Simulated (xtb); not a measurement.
CH8FSSi2 (charge +1): geometry relaxation (part 4 of 4)

Continued. System: CH8FSSi2, charge +1. Method: GFN-FF (xtb 6.7.1 later snapshot).  The settings are looser than a standard set-up, so the numbers are not reference values.

Geometry of the input (Å):
```
C  -1.4385  -0.9915  0.5800
S  -0.1685  0.3963  0.7127
Si 1.8316  -0.6413  0.8621
Si -0.3847  1.5502  -1.2792
F  1.1913  2.0023  -1.4043
H  -2.3885  -0.5719  0.1621
H  -1.5109  -1.4561  1.3437
H  -1.1083  -1.4689  -0.3284
H  1.5020  -1.5322  1.7924
H  2.5897  0.4802  0.9994
H  1.6898  -1.2139  -0.4344
H  -0.4872  0.5177  -2.2779
H  -1.2265  2.6658  -0.9784
```

**Trajectory as extended XYZ, continued**
```
13
Properties=species:S:1:pos:R:3 step=25 energy=0.08911
C    -1.3948   -1.0182    0.3820
S    -0.5422    0.4622    0.9018
Si    1.5360   -0.3599    0.9292
Si   -0.4232    1.4586   -1.0875
F     0.9423    0.8892   -1.7051
H    -2.4330   -0.7874    0.1541
H    -1.3810   -1.7580    1.1792
H    -0.9314   -1.4521   -0.5009
H     1.7724   -1.4515    1.8850
H     2.5726    0.6376    1.2499
H     1.9722   -0.9011   -0.3649
H    -1.3954    1.0942   -2.1437
H    -0.2031    2.9230   -1.1294
13
Properties=species:S:1:pos:R:3 step=26 energy=0.08623
C    -1.3818   -1.0194    0.3796
S    -0.5403    0.4682    0.8982
Si    1.5351   -0.3570    0.9424
Si   -0.4317    1.4598   -1.0942
F     0.9031    0.8468   -1.7362
H    -2.4195   -0.7979    0.1462
H    -1.3660   -1.7555    1.1799
H    -0.9095   -1.4502   -0.4999
H     1.7510   -1.4700    1.8774
H     2.5713    0.6352    1.2881
H     1.9829   -0.8687   -0.3577
H    -1.4411    1.1295   -2.1292
H    -0.1620    2.9158   -1.1448
13
Properties=species:S:1:pos:R:3 step=27 energy=0.08293
C    -1.3718   -1.0207    0.3779
S    -0.5395    0.4736    0.8947
Si    1.5339   -0.3538    0.9561
Si   -0.4393    1.4569   -1.1023
F     0.8590    0.7954   -1.7664
H    -2.4095   -0.8083    0.1393
H    -1.3541   -1.7522    1.1823
H    -0.8905   -1.4479   -0.4982
H     1.7357   -1.4930    1.8642
H     2.5626    0.6353    1.3337
H     2.0026   -0.8194   -0.3555
H    -1.4874    1.1701   -2.1129
H    -0.1105    2.9006   -1.1632
13
Properties=species:S:1:pos:R:3 step=28 energy=0.07956
C    -1.3684   -1.0217    0.3777
S    -0.5421    0.4765    0.8937
Si    1.5325   -0.3478    0.9643
Si   -0.4428    1.4495   -1.1084
F     0.8190    0.7411   -1.7884
H    -2.4067   -0.8157    0.1346
H    -1.3501   -1.7494    1.1856
H    -0.8800   -1.4463   -0.4959
H     1.7322   -1.5136    1.8428
H     2.5469    0.6395    1.3800
H     2.0284   -0.7598   -0.3603
H    -1.5219    1.2063   -2.0955
H    -0.0558    2.8779   -1.1806
13
Properties=species:S:1:pos:R:3 step=29 energy=0.07615
C    -1.3685   -1.0233    0.3774
S    -0.5493    0.4779    0.8959
Si    1.5315   -0.3330    0.9661
Si   -0.4427    1.4392   -1.1106
F     0.7758    0.6719   -1.8080
H    -2.4078   -0.8225    0.1285
H    -1.3511   -1.7493    1.1871
H    -0.8728   -1.4456   -0.4936
H     1.7348   -1.5274    1.8104
H     2.5279    0.6488    1.4329
H     2.0559   -0.6926   -0.3681
H    -1.5526    1.2441   -2.0723
H     0.0104    2.8485   -1.1960
13
Properties=species:S:1:pos:R:3 step=30 energy=0.07325
C    -1.3817   -1.0244    0.3786
S    -0.5591    0.4729    0.9009
Si    1.5315   -0.3179    0.9551
Si   -0.4334    1.4224   -1.1084
F     0.7487    0.6162   -1.8083
H    -2.4214   -0.8198    0.1289
H    -1.3676   -1.7520    1.1872
H    -0.8871   -1.4471   -0.4929
H     1.7644   -1.5228    1.7738
H     2.4977    0.6622    1.4712
H     2.0864   -0.6307   -0.3819
H    -1.5516    1.2692   -2.0541
H     0.0646    2.8084   -1.2005
13
Properties=species:S:1:pos:R:3 step=31 energy=0.07255
C    -1.3797   -1.0289    0.3756
S    -0.5727    0.4737    0.9067
Si    1.5323   -0.2851    0.9510
Si   -0.4311    1.4099   -1.1062
F     0.6859    0.5114   -1.8362
H    -2.4200   -0.8300    0.1177
H    -1.3672   -1.7591    1.1821
H    -0.8767   -1.4488   -0.4931
H     1.7655   -1.5190    1.7291
H     2.4794    0.6774    1.5386
H     2.1079   -0.5600   -0.3845
H    -1.5926    1.3263   -2.0214
H     0.1603    2.7688   -1.2096
13
Properties=species:S:1:pos:R:3 step=32 energy=0.07017
C    -1.3794   -1.0278    0.3767
S    -0.5668    0.4729    0.9046
Si    1.5334   -0.2949    0.9497
Si   -0.4308    1.4160   -1.1059
F     0.7179    0.5654   -1.8220
H    -2.4189   -0.8246    0.1245
H    -1.3656   -1.7596    1.1816
H    -0.8835   -1.4500   -0.4945
H     1.7616   -1.5095    1.7526
H     2.4949    0.6694    1.5001
H     2.0864   -0.6081   -0.3786
H    -1.5677    1.2991   -2.0425
H     0.1100    2.7884   -1.1963
```

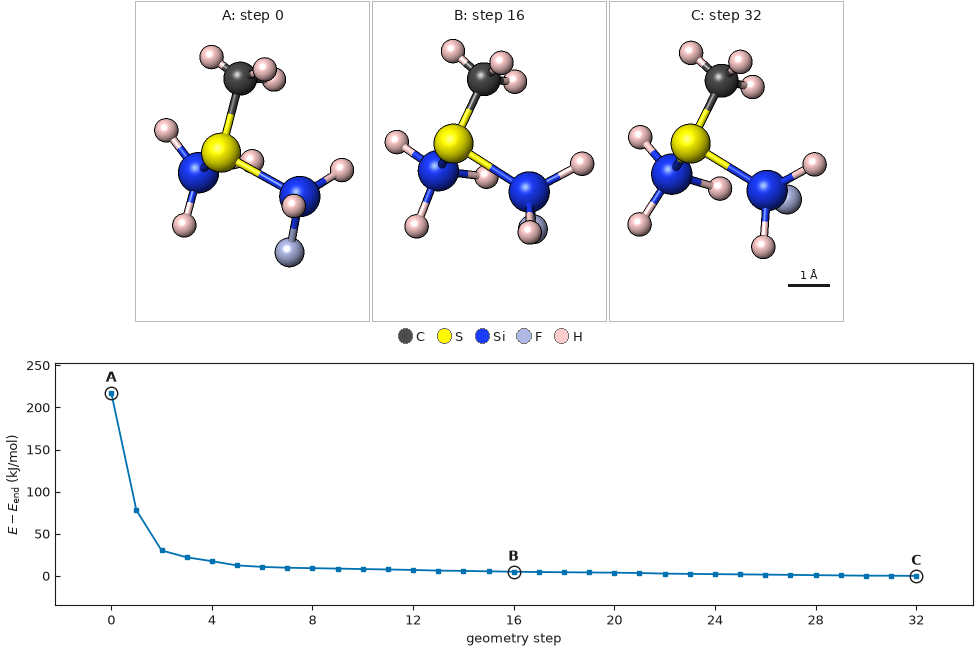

**Figure 1.** Frames of the relaxation (ball-and-stick view, seen at a tilt) above the curves, on which the letters mark them (steps are counted from 0).

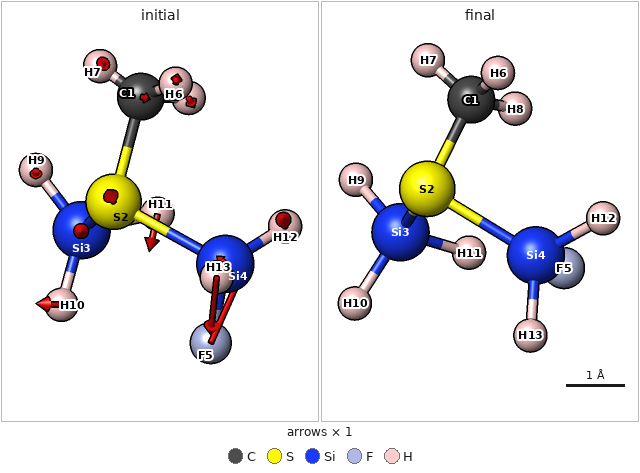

**Figure 2.** Before (left) and after (right) the relaxation, at one scale (ball-and-stick view, seen at a tilt). The red arrows give the displacements, at true length. Over 32 geometry steps the energy falls by 217.5 kJ/mol. F5 moves most after the best rigid fit: 1.57 Å. By element the largest moves are F 1.57 Å, H 1.39 Å, Si 0.44 Å, S 0.44 Å, C 0.20 Å. Among the contacts that change: C1–H7 0.897 → 1.088 Å, Si3–H9 1.330 → 1.474 Å, Si3–H10 1.361 → 1.469 Å, C1–S2 1.886 → 1.786 Å. Among the angles that change: H9–Si3–H10 128.3° → 103.6°, H12–Si4–H13 131.6° → 108.4°, S2–Si3–H11 92.1° → 114.0°. (Atoms are counted from 1 in the order of the input.)

**Summary**

| quantity | value |
| --- | --- |
| outcome | converged |
| total energy | 0.002579 hartree |
| dispersion energy | −0.007406 hartree |
| peak memory | 0.075 GiB |

**Remarks**

Settings noted for this run: method = gfn-ff; task = optimise; opt_level = sloppy; x = {}; partner = base. These settings are looser than, or depart from, a standard set-up, so the numbers are not reference values for this system.

Cost: the xtb run behind this (13 atoms in its input) took 0.02 s (wall time) on one thread of Arm Neoverse V1. The command was `xtb --opt sloppy --gff --chrg 1 -- mol.coord > out.txt 2> xtb.err`. The host was shared with other jobs.
